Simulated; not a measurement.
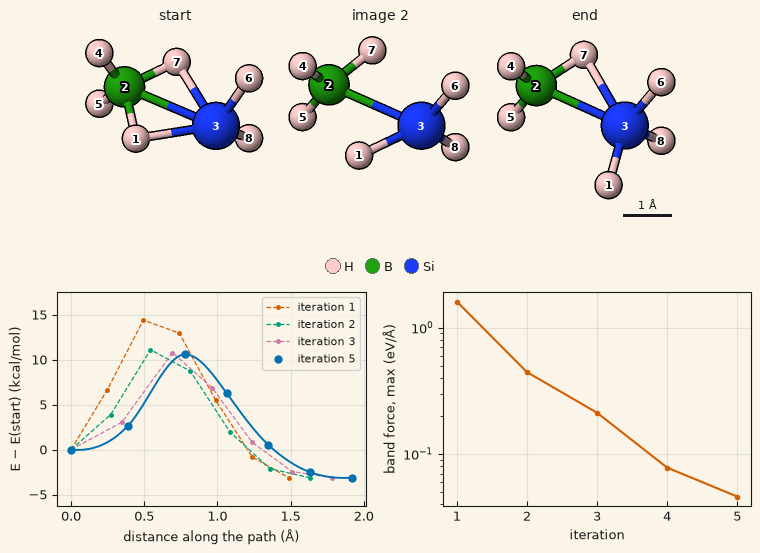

NEB run on BSiH$_{6}$ (multiplicity 2). Images are numbered from 0 (start) to 6 (end). The plot follows the band through its iterations. Style: ball-and-stick. Shown from a free direction.

The calculation used UKS PBE0-D4/def2-SVP.

Input file:
```yaml
crystal:
  periodic: [false, false, false]
  atoms:
    - {symbol: H, position_ang: [-0.661033, -0.887906, 0.467535]}
    - {symbol: B, position_ang: [-0.935386, 0.260357, -0.037683]}
    - {symbol: Si, position_ang: [1.008788, -0.617757, 0.195696]}
    - {symbol: H, position_ang: [-1.384290, 0.891943, 0.870998]}
    - {symbol: H, position_ang: [-1.550834, 0.015477, -1.031368]}
    - {symbol: H, position_ang: [1.789895, 0.284270, 1.084912]}
    - {symbol: H, position_ang: [0.141490, 0.806054, -0.383189]}
    - {symbol: H, position_ang: [1.591370, -0.752438, -1.167001]}
basis:
  gaussian: {orbitals: def2-SVP}
magnetization: {spin_polarized: true, initial_magnetization: 1}
hamiltonian: {xc: pbe0, dispersion: d4}
neb:
  images: 5
  climbing: true
  max_iterations: 40
  initial_path: idpp
  final_atoms:
    - {symbol: H, position_ang: [0.165098, -1.773564, 0.801148]}
    - {symbol: B, position_ang: [-0.980593, 0.648614, -0.212289]}
    - {symbol: Si, position_ang: [0.712224, -0.529808, 0.181122]}
    - {symbol: H, position_ang: [-1.443072, 1.040476, 0.815202]}
    - {symbol: H, position_ang: [-1.611897, 0.160490, -1.099042]}
    - {symbol: H, position_ang: [1.618407, 0.157608, 1.129850]}
    - {symbol: H, position_ang: [0.114603, 1.152938, -0.540812]}
    - {symbol: H, position_ang: [1.425230, -0.856755, -1.075278]}
```

Command:
```bash
dft run in.yaml --threads 2 --pin off --events-out ev --progress --plain --max-ram 4352MiB
```

Did the band converge, and can the barrier be trusted?

Answer. The run is converged, with reservations. The band converged in 5 iterations. The largest component of the band force went from 1.6 to 0.046 eV/Å. The climbing image converged on the top of the path. Its curvatures weren't checked. The largest force component is 0.25 eV/Å at the start and 0.26 eV/Å at the end; unless such forces sit on atoms held in place, that end is no minimum, and the barrier measured from it can be far off. The first iteration put the highest image at 14.4 kcal/mol. The highest point, image 2, lies 10.6 kcal/mol above the start and 13.7 kcal/mol above the end; the end is at −3.1 kcal/mol relative to the start.

Time and hardware: the run behind this (8 atoms in its input) needed 52 s of wall time on 2 threads of Arm Neoverse V2. The host was shared, so the time is rough. The program was a development build.
